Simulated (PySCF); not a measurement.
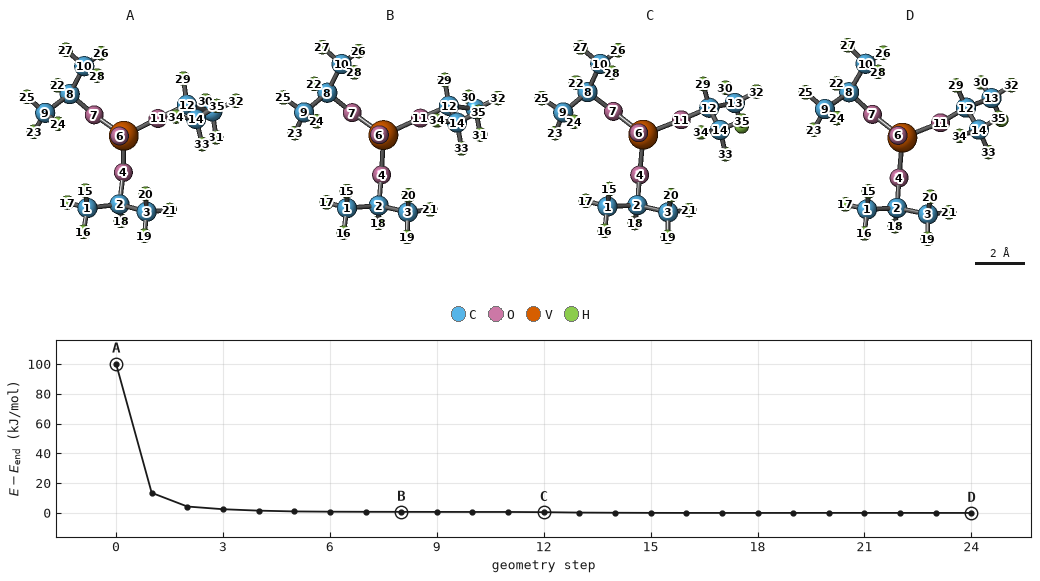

Frames of a relaxation of C$_{9}$H$_{21}$O$_{4}$V, marked on the history of the run. Style: ball-and-stick. Shown face on.

The start comes from GFN2-xTB. Its atoms were then displaced at random by about 0.01 Å.

Method: PBE0-D3(BJ)/def2-SVP geometry optimisation, gas phase in PySCF 2.14.0, density-fitted response routines. 

> Describe the path.

The largest move after the best rigid fit is that of an H atom, 0.86 Å. Largest moves by element: H 0.86 Å, C 0.58 Å, O 0.29 Å, V 0.16 Å. Among the contacts that change: O–V 1.623 → 1.745 Å, O–V 1.648 → 1.746 Å, C–V 3.384 → 3.478 Å, C–V 3.357 → 3.442 Å. Among the angles between lasting bonds that change: V–O–C 150.5° → 136.2°, V–O–C 139.5° → 134.4°, C–O–V 139.2° → 135.4°. Among other motions, groups turn about C–O by about 35°. Over 24 geometry steps the energy falls by 100.3 kJ/mol. From step 0 to 8: an H atom moves most (0.26 Å), energy −99.6 kJ/mol. From step 8 to 12: an H atom moves most (0.53 Å), energy −0.20 kJ/mol. From step 12 to 24: an H atom moves most (0.37 Å), energy −0.53 kJ/mol.

| step | E − E(0), kJ/mol |
| --- | --- |
| 0 | 0.00 |
| 1 | -86.79 |
| 2 | -95.99 |
| 3 | -97.80 |
| 4 | -98.76 |
| 5 | -99.28 |
| 6 | -99.46 |
| 7 | -99.54 |
| 8 | -99.58 |
| 9 | -99.61 |
| 10 | -99.64 |
| 11 | -99.64 |
| 12 | -99.77 |
| 13 | -100.06 |
| 14 | -100.17 |
| 15 | -100.26 |
| 16 | -100.28 |
| 17 | -100.29 |
| 18 | -100.30 |
| 19 | -100.28 |
| 20 | -100.27 |
| 21 | -100.27 |
| 22 | -100.28 |
| 23 | -100.29 |
| 24 | -100.30 |

The PBE0-D3(BJ)/def2-SVP geometry optimisation behind this (35 atoms in its input) took 16 min (wall time) on 2 threads of AMD EPYC 9R14, with a peak memory of 3.1 GiB. The host was shared with other jobs.
